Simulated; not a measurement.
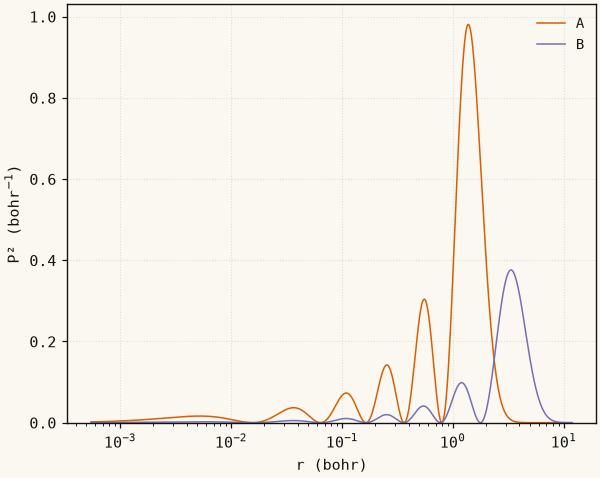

The protactinium ion Pa⁺; electrons: [Rn] 5f2 7s2 (high spin). The calculation used the in-house radial solver at this level: scalar-relativistic Kohn-Sham, PBE, spin-polarised, spherical densities, finite nucleus.

The plot shows the radial probability densities P² of 7s up and 6s up.

**Which curve belongs to which orbital?**

A is 6s up; B is 7s up. 6s up: outer maximum at 1.38 bohr, ⟨r⟩ = 1.51 bohr, 5 nodes, eigenvalue −53.4 eV; 7s up: outer maximum at 3.35 bohr, ⟨r⟩ = 3.74 bohr, 6 nodes, eigenvalue −9.83 eV.

Timing: the run behind this took 0.44 s (wall time) on one thread (processor not recorded).
